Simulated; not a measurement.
SiH4O: several calculations on one system

**1. Relaxation**

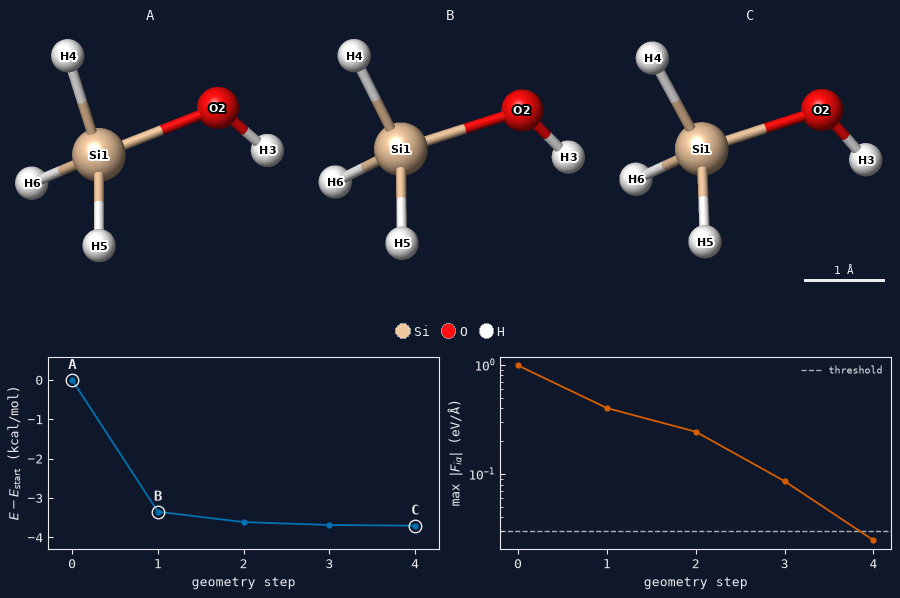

Frames of a relaxation of SiH4O, marked on the history of the run. Style: ball-and-stick. Shown at a tilt.

The run was meant to prepare an end point of a later path (reaction) calculation, from a guessed geometry; whether the relaxed structure still is that end point isn't judged here.

Method: RKS BHLYP/6-31G* in the program. Set-up: no spin polarisation; force threshold 0.03 eV/Å; at most 50 steps.

### Describe the path.

Over 4 geometry steps the energy falls by 3.70 kcal/mol. Largest force component: 0.99 eV/Å at the start, 0.025 eV/Å at the end. The largest move after the best rigid fit is that of H4, 0.20 Å. Largest moves by element: H 0.20 Å, Si 0.08 Å, O 0.07 Å. Among the contacts that change: Si1–H4 1.450 → 1.470 Å, Si1–O2 1.657 → 1.650 Å. Bond angles that change, for instance: O2–Si1–H4 92.6° → 106.4°, O2–Si1–H5 115.2° → 112.0°, Si1–O2–H3 120.8° → 117.7°. The run took 5.6 s on 1 thread of Arm Neoverse V2, on a shared host, peak memory 0.099 GiB. From step 0 to 1: H4 moves most (0.18 Å), energy −3.35 kcal/mol. From step 1 to 4: H3 moves most (0.05 Å), energy −0.35 kcal/mol.

| step | E − E(0), kcal/mol | largest force component, eV/Å |
| --- | --- | --- |
| 0 | 0.00 | 0.9865 |
| 1 | -3.35 | 0.4017 |
| 2 | -3.61 | 0.2439 |
| 3 | -3.69 | 0.0859 |
| 4 | -3.70 | 0.0247 |

**2. Relaxation**

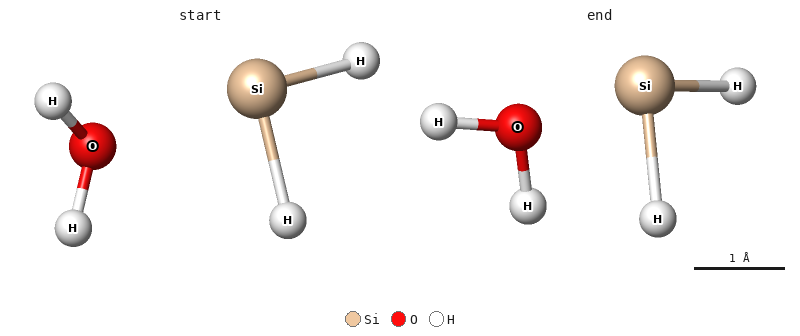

The structure of SiH4O before (left) and after (right) a relaxation, at one scale.

A ball-and-stick model, seen at a tilt.

The run was meant to prepare an end point of a later path (reaction) calculation, from a guessed geometry; whether the relaxed structure still is that end point isn't judged here.

Method: RKS BHLYP/6-31G*. (no spin polarisation; force threshold 0.03 eV/Å; at most 50 steps)

**Describe what moved and what it gained.**

The atom that moves furthest after the best rigid fit is an H atom (0.67 Å). Largest moves by element: H 0.67 Å, O 0.59 Å, Si 0.22 Å. Among the contacts that change: O–Si 2.859 → 2.085 Å, H–O 0.979 → 0.960 Å, H–Si 1.515 → 1.521 Å. Among the angles between lasting bonds that change: H–O–H 104.8° → 107.8°. After 9 accepted moves (12 points after the start) the energy has fallen by 11.6 kcal/mol. Largest force component: 1.2 eV/Å at the start, 0.0088 eV/Å at the end. The line search rejected the trial steps at points 7, 9, 11 of the run, counted from 0. The forces were under the threshold at step 10 (counted from 0), but the run went on from there.

Limits of the set-up: the start holds two separate molecules, 2.7 Å apart at their closest, whose relative position is a soft coordinate and is computed without a dispersion correction.

**3. Path**

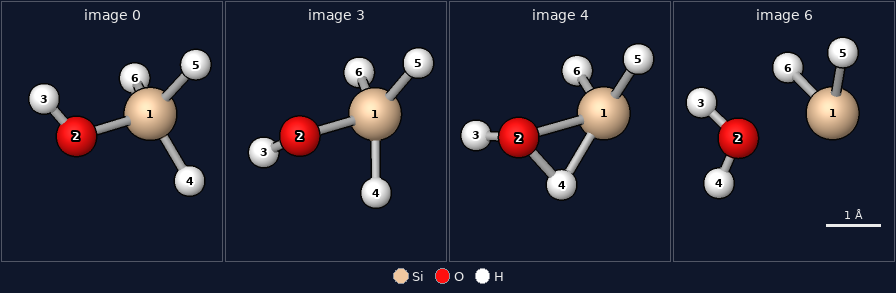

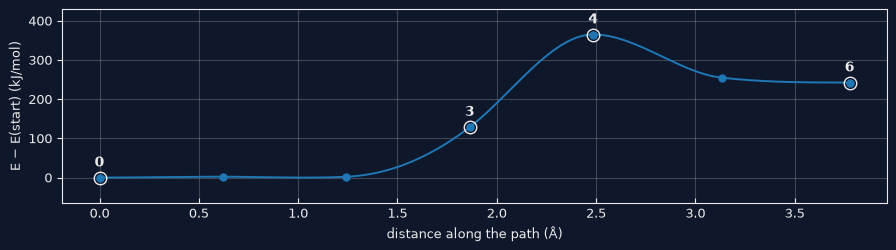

A nudged-elastic-band calculation for SiH$_{4}$O. Images are numbered from 0 (start) to 6 (end). A ball-and-stick model, seen at a tilt.

All numbers below come from RKS BHLYP/6-31G*.

The input:
```yaml
crystal:
  periodic: [false, false, false]
  atoms:
    - { symbol: Si, position_ang: [0.302121, -0.020314, 0.083176] }
    - { symbol: O, position_ang: [0.588895, -0.113652, 1.705496] }
    - { symbol: H, position_ang: [-0.166007, -0.174295, 2.28713] }
    - { symbol: H, position_ang: [1.618776, 0.054224, -0.566817] }
    - { symbol: H, position_ang: [-0.49251, 1.17612, -0.271667] }
    - { symbol: H, position_ang: [-0.430776, -1.203482, -0.418717] }
basis:
  gaussian: { orbitals: "6-31G*" }
hamiltonian:
  xc: { name: BHLYP }
neb:
  order_check: false
  images: 5
  f_tol: 0.05
  max_iterations: 60
  final_atoms:
    - { symbol: Si, position_ang: [0.0220004, 0.16935995, -0.73897953] }
    - { symbol: O, position_ang: [0.93838051, 0.13454871, 1.13307461] }
    - { symbol: H, position_ang: [0.41827096, -0.30847152, 1.80823138] }
    - { symbol: H, position_ang: [1.79504939, -0.29647838, 1.09282285] }
    - { symbol: H, position_ang: [-1.00938103, 1.09920744, -0.14470356] }
    - { symbol: H, position_ang: [-0.74382123, -1.0795652, -0.33184475] }
  initial_path:
    images:
      - { positions_ang: [[0.302121, -0.020314, 0.083176], [0.588895, -0.113652, 1.705496], [-0.166007, -0.174295, 2.28713], [1.618776, 0.054224, -0.566817], [-0.49251, 1.17612, -0.271667], [-0.430776, -1.203482, -0.418717]] }
      - { positions_ang: [[0.20215112, -0.01331114, 0.0551046], [0.73697059, -0.07635765, 1.66068543], [-0.07003744, -0.21053991, 2.15928816], [1.62242092, 0.03593458, -0.26927075], [-0.55584879, 1.18177122, -0.34411657], [-0.5151574, -1.19889609, -0.44308988]] }
      - { positions_ang: [[0.10218124, -0.00630828, 0.02703321], [0.88504618, -0.03906331, 1.61587486], [0.02593213, -0.24678482, 2.03144633], [1.62606584, 0.01764515, 0.02827551], [-0.61918758, 1.18742243, -0.41656615], [-0.59953881, -1.19431018, -0.46746275]] }
      - { positions_ang: [[0.00221136, 0.00069457, -0.00103819], [1.03312176, -0.00176896, 1.57106429], [0.12190169, -0.28302972, 1.90360449], [1.62971075, -0.00064427, 0.32582176], [-0.68252637, 1.19307365, -0.48901572], [-0.68392021, -1.18972427, -0.49183563]] }
      - { positions_ang: [[0.00880771, 0.05691637, -0.24701864], [1.00154134, 0.04367026, 1.42506773], [0.22069145, -0.29151032, 1.87181346], [1.68482363, -0.09925564, 0.58148879], [-0.79147792, 1.16178491, -0.374245], [-0.70388722, -1.15300458, -0.43850534]] }
      - { positions_ang: [[0.01540406, 0.11313816, -0.49299908], [0.96996092, 0.08910949, 1.27907117], [0.31948121, -0.29999092, 1.84002242], [1.73993651, -0.19786701, 0.83715582], [-0.90042947, 1.13049618, -0.25947428], [-0.72385423, -1.11628489, -0.38517504]] }
      - { positions_ang: [[0.0220004, 0.16935995, -0.73897953], [0.93838051, 0.13454871, 1.13307461], [0.41827096, -0.30847152, 1.80823138], [1.79504939, -0.29647838, 1.09282285], [-1.00938103, 1.09920744, -0.14470356], [-0.74382123, -1.0795652, -0.33184475]] }
```

Run as
```bash
dft run input.yaml --threads 1 --pin off --max-ram 2048MiB --backend cpu --events-out ev --progress --plain --runs-dir out
```

**Describe the mechanism and the energy profile.**

A hydrogen atom shifts from one atom to another. Breaking: Si1–H4 (1.47 → 1.62 at the top → 2.59 Å). Forming: O2–H4 (2.50 → 1.27 at the top → 0.96 Å). The highest point, image 4, lies 365.1 kJ/mol above the start and 122.5 kJ/mol above the end; the end is at +242.6 kJ/mol relative to the start. The band converged in 20 iterations, with a climbing image at the top. At the top, the vibrational analysis gives one imaginary mode (1749i cm⁻¹), as a transition state must have.

Cost: 88 s on 1 thread of Arm Neoverse V2, on a shared host, peak memory 0.088 GiB.
